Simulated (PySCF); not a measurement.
# C₃H₁₂FNSi₂: NMR shielding calculation

System: C₃H₁₂FNSi₂, SMILES CN[SiH2][C@H](F)C[SiH3].
Method: GIAO PBE0/pcSseg-1 NMR shielding, non-relativistic, gas phase (PySCF 2.14.0).

The geometry comes from this level: GFN2-xTB. Figures and captions count atoms from 1; the log counts them from 0 in places.

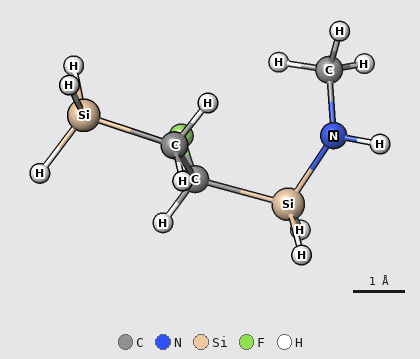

Fig. 1: The input geometry (ball-and-stick view, seen at a tilt).

## The input
```
{"job": {"kind": "nmr", "xc": "PBE0", "basis": "pcSseg-1"}, "charge": 0, "multiplicity": 1}
C     -2.196571     0.515575     1.394496
N     -1.923780     0.952936     0.040489
Si    -1.259512    -0.041364    -1.190606
C      0.393447    -0.747881    -0.508043
F      0.105252    -1.726639     0.450841
C      1.307489     0.295517     0.113389
Si     2.874434    -0.458705     0.891769
H     -3.204956     0.103398     1.503241
H     -1.484323    -0.255527     1.674346
H     -2.092103     1.356762     2.083938
H     -2.569832     1.672510    -0.248497
H     -0.974461     0.874400    -2.294624
H     -2.059664    -1.195238    -1.626705
H      0.932747    -1.291030    -1.293508
H      1.570587     1.007977    -0.668940
H      0.747560     0.849987     0.867645
H      3.624082    -1.164364    -0.152149
H      2.515395    -1.379486     1.966984
H      3.684405     0.640426     1.424231
```

The first line tells a small driver script what to run in PySCF; the rest is the geometry in Å.

Launch command:
```bash
OMP_NUM_THREADS=1 python <driver script> task.json out
```

## Output
```
coarse grid: 16096 points
cycle   1  E = -854.4044257335  dE =  3.840e-01  |g| = 5.789e-01  |ddm| = 3.727e+00
cycle   2  E = -854.3542482367  dE =  5.018e-02  |g| = 7.973e-01  |ddm| = 1.099e+00
cycle   3  E = -854.4696944200  dE = -1.154e-01  |g| = 6.700e-02  |ddm| = 6.837e-01
cycle   4  E = -854.4703536182  dE = -6.592e-04  |g| = 3.168e-02  |ddm| = 6.945e-02
cycle   5  E = -854.4705856478  dE = -2.320e-04  |g| = 6.183e-03  |ddm| = 3.027e-02
cycle   6  E = -854.4705944546  dE = -8.807e-06  |g| = 1.601e-03  |ddm| = 6.789e-03
final grid: 144536 points
cycle   7  E = -854.5151169097  dE = -3.352e-05  |g| = 1.025e-02  |ddm| = 2.480e-02
cycle   8  E = -854.5150951560  dE =  2.175e-05  |g| = 1.456e-02  |ddm| = 2.031e-02
cycle   9  E = -854.5151405530  dE = -4.540e-05  |g| = 1.021e-03  |ddm| = 1.185e-02
cycle  10  E = -854.5151407265  dE = -1.736e-07  |g| = 2.881e-04  |ddm| = 9.384e-04
cycle  11  E = -854.5151407415  dE = -1.494e-08  |g| = 5.582e-05  |ddm| = 2.610e-04
cycle  12  E = -854.5151407420  dE = -5.809e-10  |g| = 2.244e-05  |ddm| = 7.515e-05
```

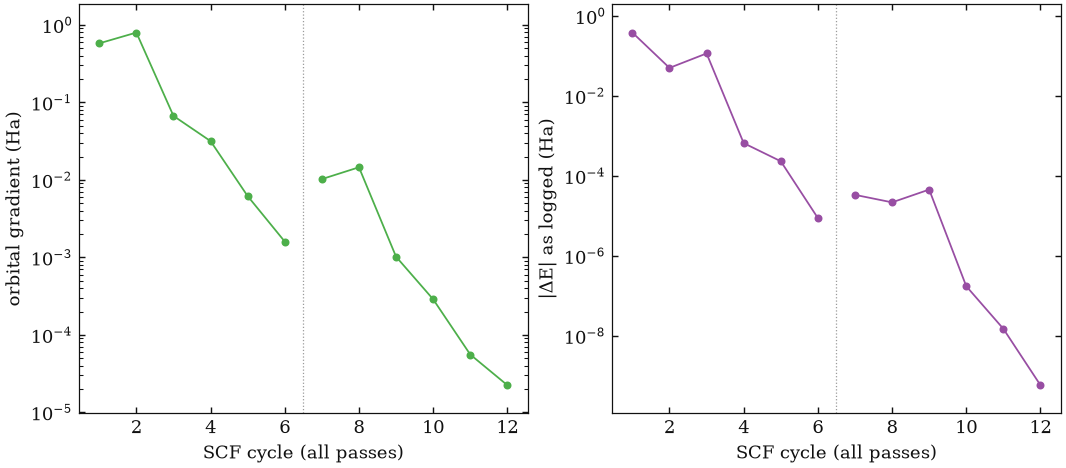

Fig. 2: Convergence of the self-consistent field: orbital gradient and size of the energy change against the SCF cycle. The dotted line marks the change from a coarse to the final integration grid. The first 6 cycles use a coarse grid, the final grid takes over at cycle 7, and the field converges after 12 cycles in all.

```
converged SCF energy = -854.5151407420

GIAO shielding tensors (ppm)
atom      isotropic    diamagn.    paramagn.     s11        s22        s33       span
  0 C      154.920     244.256     -89.335    132.859    145.247    186.656     53.797
  1 N      257.810     321.072     -63.262    221.467    252.676    299.285     77.818
  2 Si     386.401     880.913    -494.512    346.338    384.346    428.518     82.180
  3 C       93.200     250.162    -156.962     52.186     75.790    151.624     99.439
  4 F      412.429     476.708     -64.279    379.324    398.793    459.169     79.845
  5 C      171.234     253.197     -81.963    151.691    172.074    189.938     38.247
  6 Si     423.512     879.176    -455.665    392.206    415.217    463.112     70.906
  7 H       28.845      27.636       1.209     23.680     26.554     36.301     12.621
  8 H       28.824      31.344      -2.520     23.546     30.242     32.684      9.138
  9 H       28.805      29.044      -0.239     24.442     26.243     35.729     11.287
 10 H       31.884      31.253       0.631     22.021     29.872     43.760     21.739
 11 H       27.304      30.509      -3.205     24.440     24.984     32.488      8.047
 12 H       26.571      29.562      -2.991     22.557     24.891     32.265      9.708
 13 H       26.934      32.402      -5.468     24.618     26.398     29.786      5.168
 14 H       30.979      32.285      -1.305     25.639     29.751     37.548     11.909
 15 H       29.750      33.923      -4.173     24.372     29.959     34.920     10.548
 16 H       27.826      28.502      -0.676     24.577     25.739     33.162      8.585
 17 H       27.537      28.641      -1.104     23.691     26.777     32.143      8.452
 18 H       27.765      28.204      -0.439     24.240     25.635     33.422      9.182
```

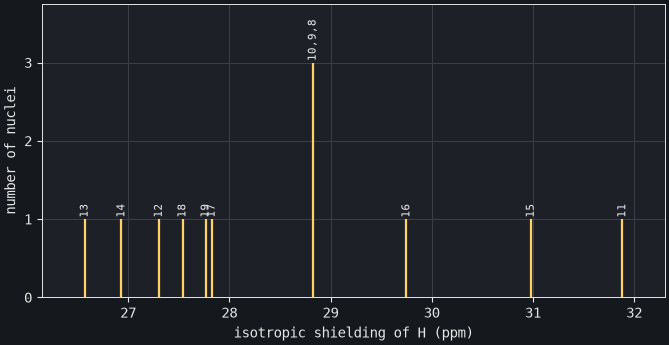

Fig. 3: Isotropic shieldings of the hydrogen nuclei in this fixed geometry, labelled by atom number; shielding grows to the right, so chemical shift grows to the left. The least shielded is H13 (26.6 ppm), the most shielded H11 (31.9 ppm).

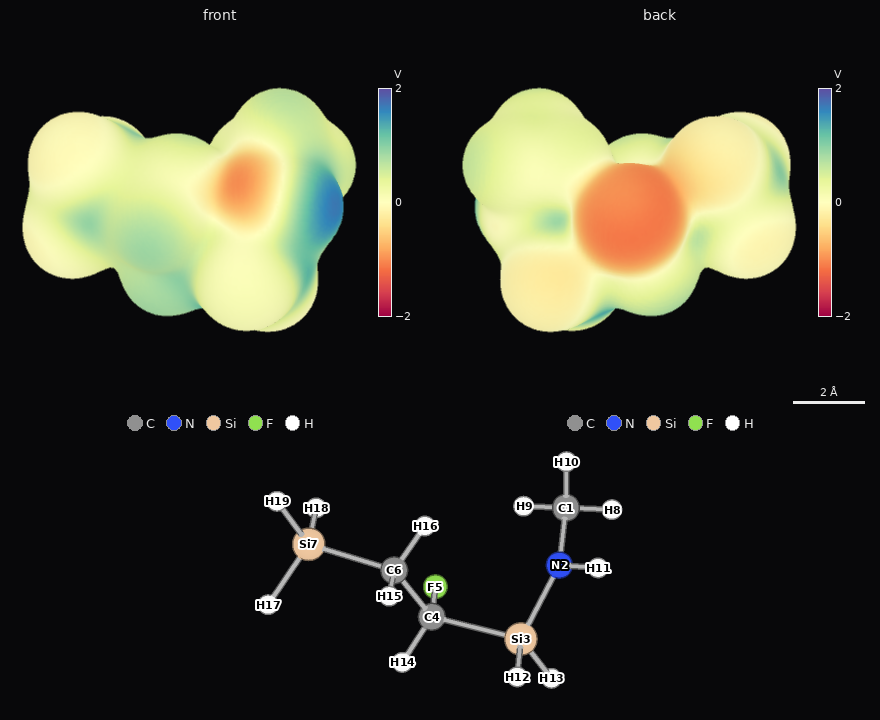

Fig. 4: The electrostatic potential painted on the density surface at 0.002 e/bohr³, seen face on and from behind; the colour scale runs from red (negative) to blue (positive). The bare structure is drawn below in the same view. Its dipole moment is 2.02 D.

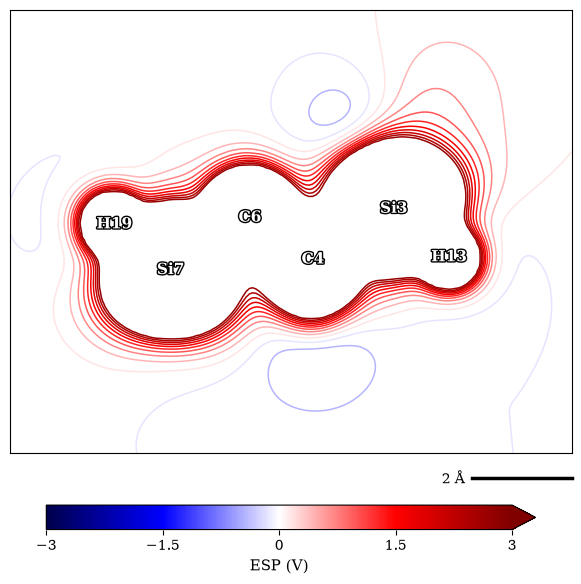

Fig. 5: Electrostatic potential on the plane of atoms C6, Si7 and H19. Atoms in the plane: Si, C and H.

## Key numbers

| quantity | value |
| --- | --- |
| outcome | converged |
| total energy | −854.515141 hartree |
| HOMO | −6.81 eV |
| LUMO | 0.65 eV |
| dipole moment | 2.02 D |
| isotropic shielding, C | 93.2 to 171.2 ppm |
| isotropic shielding, N | 257.8 ppm |
| isotropic shielding, Si | 386.4 to 423.5 ppm |
| isotropic shielding, F | 412.4 ppm |
| isotropic shielding, H | 26.6 to 31.9 ppm |
| hardware | 1 CPU thread, shared host |
| wall time | 38 s |
| peak memory | 0.86 GiB |

Hardware used: one thread of Arm Neoverse V1. The machine was shared with other jobs.
